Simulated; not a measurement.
# NiSi₂/ZnS/CoSi₂, plane by plane

A film of ZnS between NiSi₂ and CoSi₂, with empty space beyond the electrodes. The picture shows the structure after relaxing the atoms with PBE.

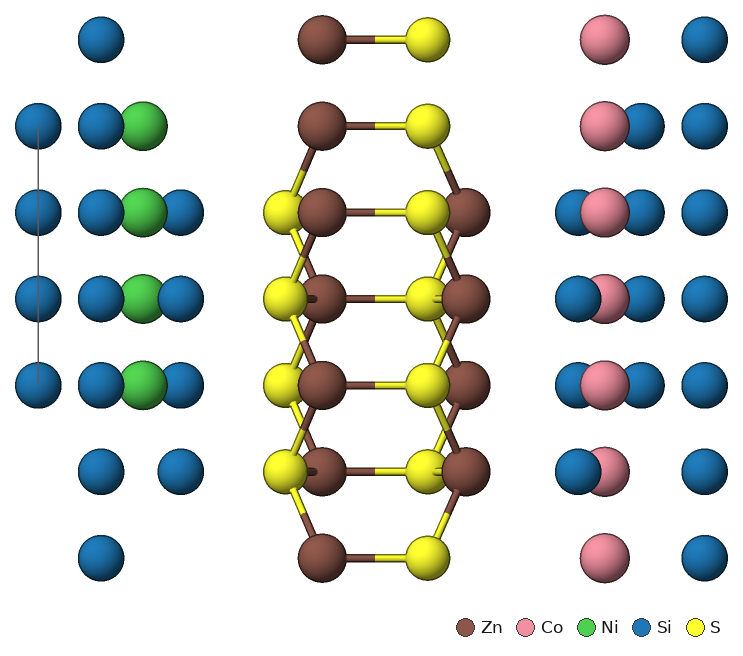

ZnS has the wurtzite structure here. Left to right the picture shows four planes of NiSi₂, four planes that each hold Zn or S, and four planes of CoSi₂. From its first to its last plane the ZnS film measures 4.01 Å. Next to it the electrodes' nearest planes stand 2.33 Å away on the left and 2.50 Å on the right. To share one net in the plane, the materials are stretched (+) or compressed (−) along the interface: ZnS by −0.3 % and CoSi₂ by +1.3 %.

```
plane  atoms  distance to the next (Å)
    1   1 Si                      1.40
    2   1 Si                      0.93
    3   1 Ni                      0.84
    4   1 Si                      2.33
    5    1 S                      0.82
    6   1 Zn                      2.34
    7    1 S                      0.85
    8   1 Zn                      2.50
    9   1 Si                      0.59
   10   1 Co                      0.81
   11   1 Si                      1.40
   12   1 Si
```

Cost of the run (relaxation of atoms, PBE, Zn2CoSi6NiS2, 12 atoms, k-mesh 8×8×1, cutoff 420 eV): 22 s of wall time on 8 threads of Intel Xeon 6975P-C (Granite Rapids), shared host.
